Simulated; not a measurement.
# Lattice vibrations of Bi along high-symmetry lines

A single layer of Bi with a hexagonal cell, 1.7 Å from its lowest to its highest nuclei; a = 4.340 Å in the plane. The phonons were computed with PBE by linear response on a 3 × 3 × 1 mesh of wavevectors. The density of states beside it is slightly smoothed.

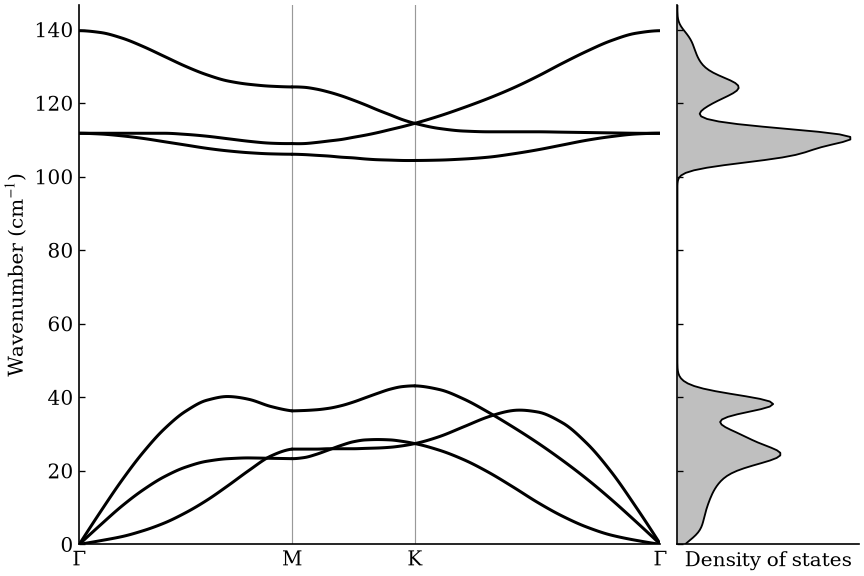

Between 43.1 and 104 cm⁻¹ there are no modes; this gap parts the acoustic from the optical branches. The density of states peaks near 110 cm⁻¹; half of all modes lie below 43.0 cm⁻¹. With these modes the heat capacity at 300 K is 99 % of the Dulong–Petit value. The zero-point energy comes to 13.0 meV per atom.

```
point               frequencies (cm⁻¹)
    Γ          0.0 (3×), 112 (2×), 140
    M  23.3, 25.9, 36.3, 106, 109, 124
    K   27.4 (2×), 43.1, 104, 114 (2×)
```

Measured cost: 54 s on 8 threads of Arm Neoverse V1, shared host (DFPT phonons, PBE, Bi, 2 atoms, k-mesh 9×9×1, cutoff 420 eV, q-mesh 3×3×1).
